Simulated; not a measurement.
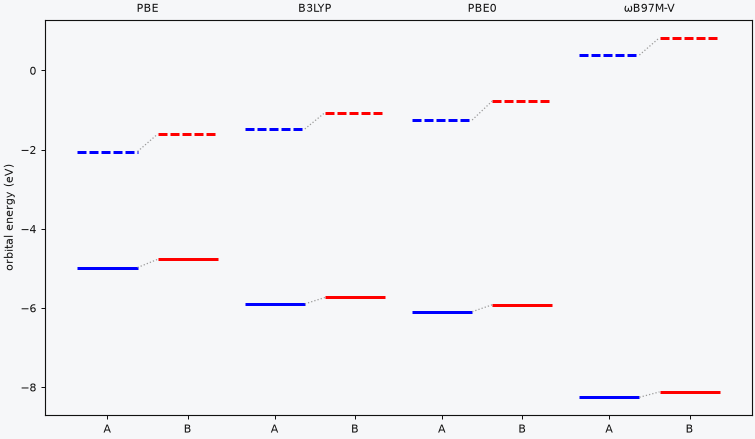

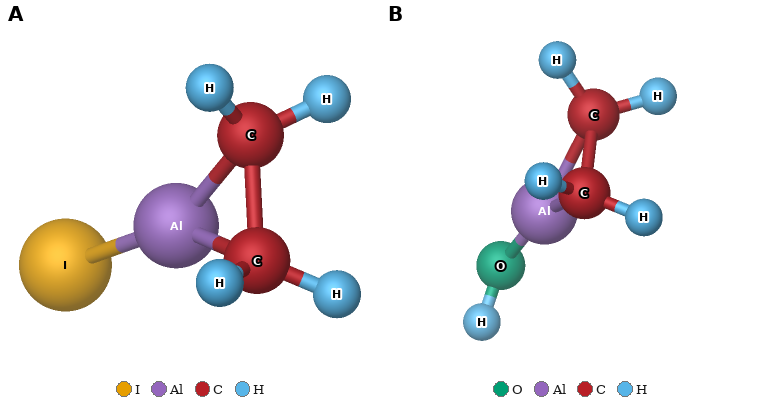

One change: A, C₂H₄AlI (SMILES [I][Al]1[CH2][CH2]1), becomes B, C₂H₅AlO (SMILES [OH][Al]1[CH2][CH2]1). I on Al is replaced by OH. HOMO (solid) and LUMO (dashed) computed in def2-TZVPP at PBE0-D4/def2-TZVP geometries, both minima by their frequencies, gas phase. Empty levels above zero depend strongly on the basis.

Question: What does the change do to HOMO and LUMO?

Answer: PBE: the HOMO rises by 0.21 eV, the LUMO rises by 0.44 eV, and the separation goes from 2.93 to 3.16 eV. B3LYP: the HOMO rises by 0.16 eV, the LUMO rises by 0.41 eV, and the separation goes from 4.42 to 4.67 eV. PBE0: the HOMO rises by 0.17 eV, the LUMO rises by 0.48 eV, and the separation goes from 4.84 to 5.15 eV. ωB97M-V: the HOMO rises by 0.14 eV, the LUMO rises by 0.44 eV, and the separation goes from 8.65 to 8.95 eV.

Question: Do the functionals agree on the effect?

Answer: They agree on the direction for both levels; the HOMO shift lies between 0.14 and 0.21 eV and the LUMO shift between 0.41 and 0.48 eV, while the separations themselves differ by up to 5.8 eV between functionals.

Known limits of this run: core potentials past krypton; spin-orbit coupling is left out, and with I it can shift these values.
